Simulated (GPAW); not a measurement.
# O/Ag(111): dipole along the normal against field, fitted and tested on a withheld row

System: O/Ag(111), 4 Ag and 1 O in the cell. Cell as run: a = 2.892, b = 2.892, c = 26.621 Å, angles 90.0, 90.0, 60.0°, 5 atoms. From the study “O/Ag(111) in an electric field”.

Method: GPAW, PAW setups; slab in vacuum, relaxation; induced dipole against applied field (GPAW 26.7.0). Settings shared by all rows: cutoff 500 eV. A step this large can push the bands of the two faces into overlap; where that closed the gap, the step is pinned by the semilocal gap, which is too small. The in-plane lattice was kept as typed, which isn't the functional's own and leaves some strain; spin-orbit coupling and temperature are left out.

Computed values, one withheld:

| field (V/Å) | dipole along the normal (e·Å) |
| --- | --- |
| -0.2 | -0.2405 |
| -0.1 | ? |
| -0.05 | -0.1761 |
| 0 | -0.1558 |
| 0.05 | -0.1330 |
| 0.1 | -0.1114 |
| 0.2 | -0.0681 |
| 0.3 | -0.0248 |

Q: Fit the rows given and predict the dipole along the normal at field = -0.1 V/Å.

**Law.** In a weak field the induced dipole is proportional to the field, so the points should lie on a straight line whose intercept is the permanent dipole. In symbols, p = c0 + c1 F, with dipole along the normal in e·Å.

**Fit.** Least squares on 7 rows: the means are 0.0571429 for F and -0.129957 for the value; the sums about the means are Sxx = 0.162143 and Sxy = 0.0700379. So c1 = Sxy/Sxx = 0.431952 and c0 = -0.129957 − c1 × 0.0571429 = -0.15464.

| field (V/Å) | computed | fit | computed − fit |
| --- | --- | --- | --- |
| -0.2 | -0.2405 | -0.24103 | 0.00053 |
| -0.05 | -0.1761 | -0.17624 | 0.00014 |
| 0 | -0.1558 | -0.15464 | -0.00116 |
| 0.05 | -0.1330 | -0.13304 | 0.00004 |
| 0.1 | -0.1114 | -0.11144 | 0.00004 |
| 0.2 | -0.0681 | -0.06825 | 0.00015 |
| 0.3 | -0.0248 | -0.02505 | 0.00025 |

The slope, 0.432 e Å²/V, is the response of the cell; times 14.40 eV Å it is a polarisability volume α of 6.22 Å³. Over the cell's area of 7.243 Å², 4πα/A = 10.8 Å, which in a slab model is d (1 − 1/ε).

**Prediction.** At field = -0.1 V/Å the law predicts -0.19784 e·Å. The computed value is -0.1976 e·Å, 0.00024 above the prediction (0.1 % of it). The row lies between fitted rows, so this is an interpolation. The miss is smaller than the rms residual of the fit, 0.00050.

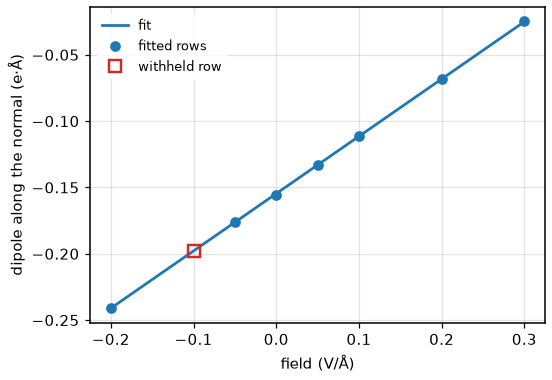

The rows, the fitted law and the withheld row.

Wall times in the study that this comes from, which may hold more runs than are used here (GPAW, whole script, PBE, Ag4O, 5 atoms, k-mesh 12×12, cutoff 500 eV): 8 runs, 6.4 to 21 min each, on 1 thread of Arm Neoverse V1, shared host.

[Hosts, paths, dates, database ids (printed as entryN), source tags and the programs' standing remarks are cut or masked in the printed files.]
